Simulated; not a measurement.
## Molecular dynamics, with input and output: AlH4O2F (part 1 of 3)

- system: AlH4O2F
- method: RKS PBE/def2-SVP

It belongs to a series of runs on one base structure; here: dynamics from the highest image of the converged band. Figures and captions count atoms from 1; the log counts them from 0 in places.

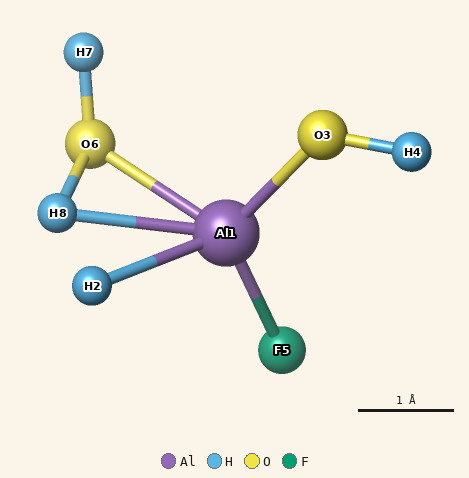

Fig. 1: The starting structure (ball-and-stick view, seen at a tilt; atoms are numbered from 1 in the order of the input). Sticks mark near contacts. Bond lengths as drawn: Al–F 1.68 Å, Al–H 1.77 to 1.81 Å, Al–O 1.71 to 1.85 Å and H–O 0.97 to 1.26 Å.

Input
```yaml
crystal:
  periodic: [false, false, false]
  atoms:
    - { symbol: Al, position_ang: [0.038984, 0.208917, 0.069987] }
    - { symbol: H, position_ang: [-0.279463, -0.211986, 1.760753] }
    - { symbol: O, position_ang: [1.642348, -0.145256, -0.41181] }
    - { symbol: H, position_ang: [1.86948, -0.73564, -1.145096] }
    - { symbol: F, position_ang: [-1.297606, -0.141323, -0.880746] }
    - { symbol: O, position_ang: [-0.040845, 1.833292, 0.960894] }
    - { symbol: H, position_ang: [0.777407, 2.355534, 1.077156] }
    - { symbol: H, position_ang: [-0.158706, 0.852561, 1.746663] }
basis:
  gaussian: { orbitals: def2-SVP }
hamiltonian:
  xc: pbe
md:
  timestep: 0.5
  n_steps: 200
  ensemble: nve
  temperature: 100.0
  initial_velocities: maxwell_boltzmann
  seed: 2949
```

Run as:
```bash
dft run input.yaml --threads 1 --pin off --max-ram 2048MiB --backend cpu --events-out ev --progress --plain --runs-dir out
```

What the program printed
```
Engine: dft, aarch64-unknown-linux-gnu
Functional definition: PBE
  parameter kappa = 0.804
  parameter beta = 0.06672455060314922
  exchange = pbe_x(kappa = kappa, mu = beta*pi^2/3)
  correlation = pbe_c(beta = beta)
859 factors; their error is unknown
mean field evaluation 1: about -13446.5445 eV, gradient 8.3e1 eV
mean field evaluation 2: about -13391.1653 eV, gradient 1.8e2 eV
mean field evaluation 4: about -13457.7766 eV, gradient 1.7e1 eV
mean field evaluation 8: about -13458.2449 eV, gradient 4.1e-2 eV
mean field evaluation 16: about -13458.2059 eV, gradient 6.3e-5 eV
mean field -13458.20588764 eV, -494.5799440713 hartree, gradient 6.3e-5 eV, S^2 0.000000; 0 other end points of the search recorded, 0 dependent functions left out
the calculation of the forces begins
reference -13458.20592659 eV, -494.5799455025 hartree; 21, 21 occupied and 59, 59 virtual orbitals, 859 factors
md step     0: t =     0.00 fs  T =   100.0 K  F+E_penalty+E_count = -13458.20588764 eV  E_kin = 0.077556 eV  conserved = -13458.12833165 eV  (25 SCF iters)
these checks for a lower state are left out or cut short: starts, cluster_reference, orbital_swaps, neighbouring_geometries, increment
859 factors; their error is unknown
mean field -13458.20395482 eV, -494.5798730415 hartree, gradient 6.8e-6 eV, S^2 0.000000; 0 other end points of the search recorded, 0 dependent functions left out
the calculation of the forces begins
reference -13458.20399371 eV, -494.5798744706 hartree; 21, 21 occupied and 59, 59 virtual orbitals, 859 factors
md step     1: t =     0.50 fs  T =    97.5 K  F+E_penalty+E_count = -13458.20395482 eV  E_kin = 0.075643 eV  conserved = -13458.12831213 eV  (29 SCF iters)
[... from here on the SCF iterations and repeated set-up lines of each step are left out, up to the last step ...]
md step     2: t =     1.00 fs  T =    90.9 K  F+E_penalty+E_count = -13458.19876086 eV  E_kin = 0.070518 eV  conserved = -13458.12824284 eV  (29 SCF iters)
md step     3: t =     1.50 fs  T =    81.6 K  F+E_penalty+E_count = -13458.19142130 eV  E_kin = 0.063270 eV  conserved = -13458.12815088 eV  (29 SCF iters)
md step     4: t =     2.00 fs  T =    71.3 K  F+E_penalty+E_count = -13458.18339511 eV  E_kin = 0.055322 eV  conserved = -13458.12807286 eV  (29 SCF iters)
md step     5: t =     2.50 fs  T =    61.8 K  F+E_penalty+E_count = -13458.17592507 eV  E_kin = 0.047891 eV  conserved = -13458.12803399 eV  (30 SCF iters)
md step     6: t =     3.00 fs  T =    53.7 K  F+E_penalty+E_count = -13458.16964847 eV  E_kin = 0.041613 eV  conserved = -13458.12803533 eV  (30 SCF iters)
md step     7: t =     3.50 fs  T =    47.1 K  F+E_penalty+E_count = -13458.16457804 eV  E_kin = 0.036522 eV  conserved = -13458.12805566 eV  (30 SCF iters)
md step     8: t =     4.00 fs  T =    41.7 K  F+E_penalty+E_count = -13458.16042203 eV  E_kin = 0.032355 eV  conserved = -13458.12806746 eV  (29 SCF iters)
md step     9: t =     4.50 fs  T =    37.3 K  F+E_penalty+E_count = -13458.15700537 eV  E_kin = 0.028951 eV  conserved = -13458.12805443 eV  (29 SCF iters)
md step    10: t =     5.00 fs  T =    34.2 K  F+E_penalty+E_count = -13458.15452523 eV  E_kin = 0.026506 eV  conserved = -13458.12801960 eV  (30 SCF iters)
md step    11: t =     5.50 fs  T =    32.9 K  F+E_penalty+E_count = -13458.15351204 eV  E_kin = 0.025531 eV  conserved = -13458.12798141 eV  (29 SCF iters)
md step    12: t =     6.00 fs  T =    34.3 K  F+E_penalty+E_count = -13458.15454857 eV  E_kin = 0.026586 eV  conserved = -13458.12796302 eV  (29 SCF iters)
md step    13: t =     6.50 fs  T =    38.6 K  F+E_penalty+E_count = -13458.15790996 eV  E_kin = 0.029929 eV  conserved = -13458.12798111 eV  (30 SCF iters)
md step    14: t =     7.00 fs  T =    45.5 K  F+E_penalty+E_count = -13458.16329960 eV  E_kin = 0.035261 eV  conserved = -13458.12803892 eV  (30 SCF iters)
md step    15: t =     7.50 fs  T =    53.7 K  F+E_penalty+E_count = -13458.16979596 eV  E_kin = 0.041672 eV  conserved = -13458.12812429 eV  (29 SCF iters)
md step    16: t =     8.00 fs  T =    61.7 K  F+E_penalty+E_count = -13458.17604392 eV  E_kin = 0.047831 eV  conserved = -13458.12821282 eV  (29 SCF iters)
md step    17: t =     8.50 fs  T =    67.5 K  F+E_penalty+E_count = -13458.18063963 eV  E_kin = 0.052364 eV  conserved = -13458.12827558 eV  (26 SCF iters)
md step    18: t =     9.00 fs  T =    70.0 K  F+E_penalty+E_count = -13458.18258468 eV  E_kin = 0.054295 eV  conserved = -13458.12828998 eV  (29 SCF iters)
md step    19: t =     9.50 fs  T =    68.8 K  F+E_penalty+E_count = -13458.18163630 eV  E_kin = 0.053386 eV  conserved = -13458.12825024 eV  (29 SCF iters)
md step    20: t =    10.00 fs  T =    64.7 K  F+E_penalty+E_count = -13458.17838974 eV  E_kin = 0.050216 eV  conserved = -13458.12817343 eV  (29 SCF iters)
md step    21: t =    10.50 fs  T =    59.2 K  F+E_penalty+E_count = -13458.17401681 eV  E_kin = 0.045925 eV  conserved = -13458.12809225 eV  (29 SCF iters)
md step    22: t =    11.00 fs  T =    53.8 K  F+E_penalty+E_count = -13458.16975872 eV  E_kin = 0.041719 eV  conserved = -13458.12803977 eV  (29 SCF iters)
md step    23: t =    11.50 fs  T =    49.5 K  F+E_penalty+E_count = -13458.16641682 eV  E_kin = 0.038385 eV  conserved = -13458.12803210 eV  (29 SCF iters)
md step    24: t =    12.00 fs  T =    46.5 K  F+E_penalty+E_count = -13458.16411001 eV  E_kin = 0.036051 eV  conserved = -13458.12805923 eV  (29 SCF iters)
md step    25: t =    12.50 fs  T =    44.3 K  F+E_penalty+E_count = -13458.16242146 eV  E_kin = 0.034328 eV  conserved = -13458.12809382 eV  (29 SCF iters)
md step    26: t =    13.00 fs  T =    42.2 K  F+E_penalty+E_count = -13458.16081693 eV  E_kin = 0.032709 eV  conserved = -13458.12810769 eV  (29 SCF iters)
md step    27: t =    13.50 fs  T =    40.0 K  F+E_penalty+E_count = -13458.15907628 eV  E_kin = 0.030989 eV  conserved = -13458.12808762 eV  (29 SCF iters)
md step    28: t =    14.00 fs  T =    38.0 K  F+E_penalty+E_count = -13458.15750232 eV  E_kin = 0.029462 eV  conserved = -13458.12803997 eV  (29 SCF iters)
md step    29: t =    14.50 fs  T =    37.2 K  F+E_penalty+E_count = -13458.15682838 eV  E_kin = 0.028843 eV  conserved = -13458.12798500 eV  (29 SCF iters)
md step    30: t =    15.00 fs  T =    38.6 K  F+E_penalty+E_count = -13458.15790651 eV  E_kin = 0.029960 eV  conserved = -13458.12794619 eV  (29 SCF iters)
md step    31: t =    15.50 fs  T =    43.1 K  F+E_penalty+E_count = -13458.16134080 eV  E_kin = 0.033401 eV  conserved = -13458.12794019 eV  (29 SCF iters)
md step    32: t =    16.00 fs  T =    50.6 K  F+E_penalty+E_count = -13458.16722426 eV  E_kin = 0.039253 eV  conserved = -13458.12797084 eV  (29 SCF iters)
md step    33: t =    16.50 fs  T =    60.7 K  F+E_penalty+E_count = -13458.17507812 eV  E_kin = 0.047050 eV  conserved = -13458.12802787 eV  (29 SCF iters)
md step    34: t =    17.00 fs  T =    72.1 K  F+E_penalty+E_count = -13458.18401401 eV  E_kin = 0.055923 eV  conserved = -13458.12809059 eV  (29 SCF iters)
md step    35: t =    17.50 fs  T =    83.7 K  F+E_penalty+E_count = -13458.19306059 eV  E_kin = 0.064925 eV  conserved = -13458.12813543 eV  (26 SCF iters)
md step    36: t =    18.00 fs  T =    94.6 K  F+E_penalty+E_count = -13458.20153172 eV  E_kin = 0.073386 eV  conserved = -13458.12814608 eV  (30 SCF iters)
md step    37: t =    18.50 fs  T =   104.6 K  F+E_penalty+E_count = -13458.20927841 eV  E_kin = 0.081156 eV  conserved = -13458.12812193 eV  (29 SCF iters)
md step    38: t =    19.00 fs  T =   114.3 K  F+E_penalty+E_count = -13458.21669474 eV  E_kin = 0.088614 eV  conserved = -13458.12808058 eV  (29 SCF iters)
md step    39: t =    19.50 fs  T =   124.3 K  F+E_penalty+E_count = -13458.22444688 eV  E_kin = 0.096397 eV  conserved = -13458.12804984 eV  (29 SCF iters)
md step    40: t =    20.00 fs  T =   135.4 K  F+E_penalty+E_count = -13458.23304396 eV  E_kin = 0.104990 eV  conserved = -13458.12805426 eV  (30 SCF iters)
md step    41: t =    20.50 fs  T =   147.5 K  F+E_penalty+E_count = -13458.24246874 eV  E_kin = 0.114368 eV  conserved = -13458.12810040 eV  (30 SCF iters)
md step    42: t =    21.00 fs  T =   159.8 K  F+E_penalty+E_count = -13458.25207981 eV  E_kin = 0.123906 eV  conserved = -13458.12817364 eV  (28 SCF iters)
md step    43: t =    21.50 fs  T =   171.0 K  F+E_penalty+E_count = -13458.26084418 eV  E_kin = 0.132599 eV  conserved = -13458.12824527 eV  (28 SCF iters)
md step    44: t =    22.00 fs  T =   179.9 K  F+E_penalty+E_count = -13458.26778460 eV  E_kin = 0.139498 eV  conserved = -13458.12828656 eV  (28 SCF iters)
md step    45: t =    22.50 fs  T =   185.9 K  F+E_penalty+E_count = -13458.27242723 eV  E_kin = 0.144147 eV  conserved = -13458.12827989 eV  (28 SCF iters)
md step    46: t =    23.00 fs  T =   189.3 K  F+E_penalty+E_count = -13458.27507418 eV  E_kin = 0.146852 eV  conserved = -13458.12822241 eV  (28 SCF iters)
md step    47: t =    23.50 fs  T =   191.7 K  F+E_penalty+E_count = -13458.27683455 eV  E_kin = 0.148710 eV  conserved = -13458.12812485 eV  (27 SCF iters)
md step    48: t =    24.00 fs  T =   195.2 K  F+E_penalty+E_count = -13458.27942995 eV  E_kin = 0.151420 eV  conserved = -13458.12800958 eV  (27 SCF iters)
md step    49: t =    24.50 fs  T =   202.3 K  F+E_penalty+E_count = -13458.28481006 eV  E_kin = 0.156901 eV  conserved = -13458.12790924 eV  (27 SCF iters)
md step    50: t =    25.00 fs  T =   215.0 K  F+E_penalty+E_count = -13458.29461971 eV  E_kin = 0.166759 eV  conserved = -13458.12786113 eV  (27 SCF iters)
md step    51: t =    25.50 fs  T =   234.3 K  F+E_penalty+E_count = -13458.30962538 eV  E_kin = 0.181733 eV  conserved = -13458.12789220 eV  (27 SCF iters)
md step    52: t =    26.00 fs  T =   259.6 K  F+E_penalty+E_count = -13458.32932901 eV  E_kin = 0.201328 eV  conserved = -13458.12800052 eV  (28 SCF iters)
md step    53: t =    26.50 fs  T =   288.7 K  F+E_penalty+E_count = -13458.35202887 eV  E_kin = 0.223880 eV  conserved = -13458.12814933 eV  (28 SCF iters)
md step    54: t =    27.00 fs  T =   318.6 K  F+E_penalty+E_count = -13458.37540352 eV  E_kin = 0.247121 eV  conserved = -13458.12828207 eV  (26 SCF iters)
md step    55: t =    27.50 fs  T =   346.9 K  F+E_penalty+E_count = -13458.39737672 eV  E_kin = 0.269023 eV  conserved = -13458.12835325 eV  (27 SCF iters)
md step    56: t =    28.00 fs  T =   371.9 K  F+E_penalty+E_count = -13458.41681346 eV  E_kin = 0.288462 eV  conserved = -13458.12835096 eV  (27 SCF iters)
md step    57: t =    28.50 fs  T =   393.8 K  F+E_penalty+E_count = -13458.43370725 eV  E_kin = 0.305410 eV  conserved = -13458.12829754 eV  (27 SCF iters)
md step    58: t =    29.00 fs  T =   413.4 K  F+E_penalty+E_count = -13458.44884588 eV  E_kin = 0.320614 eV  conserved = -13458.12823145 eV  (27 SCF iters)
md step    59: t =    29.50 fs  T =   432.0 K  F+E_penalty+E_count = -13458.46323200 eV  E_kin = 0.335049 eV  conserved = -13458.12818343 eV  (27 SCF iters)
md step    60: t =    30.00 fs  T =   450.6 K  F+E_penalty+E_count = -13458.47760380 eV  E_kin = 0.349438 eV  conserved = -13458.12816557 eV  (27 SCF iters)
md step    61: t =    30.50 fs  T =   469.4 K  F+E_penalty+E_count = -13458.49223228 eV  E_kin = 0.364057 eV  conserved = -13458.12817499 eV  (27 SCF iters)
md step    62: t =    31.00 fs  T =   488.3 K  F+E_penalty+E_count = -13458.50694982 eV  E_kin = 0.378745 eV  conserved = -13458.12820520 eV  (27 SCF iters)
md step    63: t =    31.50 fs  T =   506.7 K  F+E_penalty+E_count = -13458.52124790 eV  E_kin = 0.392995 eV  conserved = -13458.12825332 eV  (27 SCF iters)
md step    64: t =    32.00 fs  T =   523.5 K  F+E_penalty+E_count = -13458.53433782 eV  E_kin = 0.406021 eV  conserved = -13458.12831712 eV  (27 SCF iters)
md step    65: t =    32.50 fs  T =   537.5 K  F+E_penalty+E_count = -13458.54521562 eV  E_kin = 0.416831 eV  conserved = -13458.12838425 eV  (27 SCF iters)
md step    66: t =    33.00 fs  T =   547.3 K  F+E_penalty+E_count = -13458.55287564 eV  E_kin = 0.424450 eV  conserved = -13458.12842581 eV  (27 SCF iters)
md step    67: t =    33.50 fs  T =   552.3 K  F+E_penalty+E_count = -13458.55675656 eV  E_kin = 0.428352 eV  conserved = -13458.12840444 eV  (27 SCF iters)
md step    68: t =    34.00 fs  T =   553.1 K  F+E_penalty+E_count = -13458.55728288 eV  E_kin = 0.428982 eV  conserved = -13458.12830115 eV  (27 SCF iters)
md step    69: t =    34.50 fs  T =   551.8 K  F+E_penalty+E_count = -13458.55610509 eV  E_kin = 0.427961 eV  conserved = -13458.12814458 eV  (27 SCF iters)
md step    70: t =    35.00 fs  T =   551.4 K  F+E_penalty+E_count = -13458.55562808 eV  E_kin = 0.427616 eV  conserved = -13458.12801195 eV  (27 SCF iters)
md step    71: t =    35.50 fs  T =   554.3 K  F+E_penalty+E_count = -13458.55785284 eV  E_kin = 0.429871 eV  conserved = -13458.12798228 eV  (27 SCF iters)
md step    72: t =    36.00 fs  T =   561.1 K  F+E_penalty+E_count = -13458.56322428 eV  E_kin = 0.435151 eV  conserved = -13458.12807371 eV  (27 SCF iters)
md step    73: t =    36.50 fs  T =   570.1 K  F+E_penalty+E_count = -13458.57037985 eV  E_kin = 0.442154 eV  conserved = -13458.12822616 eV  (27 SCF iters)
md step    74: t =    37.00 fs  T =   578.5 K  F+E_penalty+E_count = -13458.57703874 eV  E_kin = 0.448689 eV  conserved = -13458.12834934 eV  (25 SCF iters)
md step    75: t =    37.50 fs  T =   584.0 K  F+E_penalty+E_count = -13458.58134188 eV  E_kin = 0.452954 eV  conserved = -13458.12838806 eV  (27 SCF iters)
md step    76: t =    38.00 fs  T =   585.8 K  F+E_penalty+E_count = -13458.58269921 eV  E_kin = 0.454353 eV  conserved = -13458.12834624 eV  (27 SCF iters)
md step    77: t =    38.50 fs  T =   584.7 K  F+E_penalty+E_count = -13458.58176700 eV  E_kin = 0.453503 eV  conserved = -13458.12826395 eV  (27 SCF iters)
md step    78: t =    39.00 fs  T =   582.4 K  F+E_penalty+E_count = -13458.57985834 eV  E_kin = 0.451675 eV  conserved = -13458.12818335 eV  (27 SCF iters)
md step    79: t =    39.50 fs  T =   580.4 K  F+E_penalty+E_count = -13458.57829046 eV  E_kin = 0.450160 eV  conserved = -13458.12813013 eV  (27 SCF iters)
md step    80: t =    40.00 fs  T =   580.0 K  F+E_penalty+E_count = -13458.57795149 eV  E_kin = 0.449835 eV  conserved = -13458.12811657 eV  (27 SCF iters)
md step    81: t =    40.50 fs  T =   581.4 K  F+E_penalty+E_count = -13458.57907915 eV  E_kin = 0.450931 eV  conserved = -13458.12814842 eV  (27 SCF iters)
md step    82: t =    41.00 fs  T =   584.0 K  F+E_penalty+E_count = -13458.58116767 eV  E_kin = 0.452944 eV  conserved = -13458.12822372 eV  (27 SCF iters)
md step    83: t =    41.50 fs  T =   586.3 K  F+E_penalty+E_count = -13458.58301720 eV  E_kin = 0.454692 eV  conserved = -13458.12832488 eV  (27 SCF iters)
md step    84: t =    42.00 fs  T =   586.2 K  F+E_penalty+E_count = -13458.58304017 eV  E_kin = 0.454629 eV  conserved = -13458.12841148 eV  (27 SCF iters)
md step    85: t =    42.50 fs  T =   582.1 K  F+E_penalty+E_count = -13458.57990284 eV  E_kin = 0.451473 eV  conserved = -13458.12842971 eV  (27 SCF iters)
md step    86: t =    43.00 fs  T =   573.8 K  F+E_penalty+E_count = -13458.57334330 eV  E_kin = 0.445001 eV  conserved = -13458.12834245 eV  (27 SCF iters)
md step    87: t =    43.50 fs  T =   562.9 K  F+E_penalty+E_count = -13458.56470329 eV  E_kin = 0.436536 eV  conserved = -13458.12816767 eV  (27 SCF iters)
md step    88: t =    44.00 fs  T =   552.7 K  F+E_penalty+E_count = -13458.55661782 eV  E_kin = 0.428628 eV  conserved = -13458.12798956 eV  (27 SCF iters)
md step    89: t =    44.50 fs  T =   546.5 K  F+E_penalty+E_count = -13458.55173869 eV  E_kin = 0.423826 eV  conserved = -13458.12791309 eV  (27 SCF iters)
```

Timing: the PBE/def2-SVP dynamics run behind this (8 atoms in its input) took 6 min of wall time on one thread of Arm Neoverse V2, with a peak memory of 0.14 GiB. The host was shared, and the program was a development build.
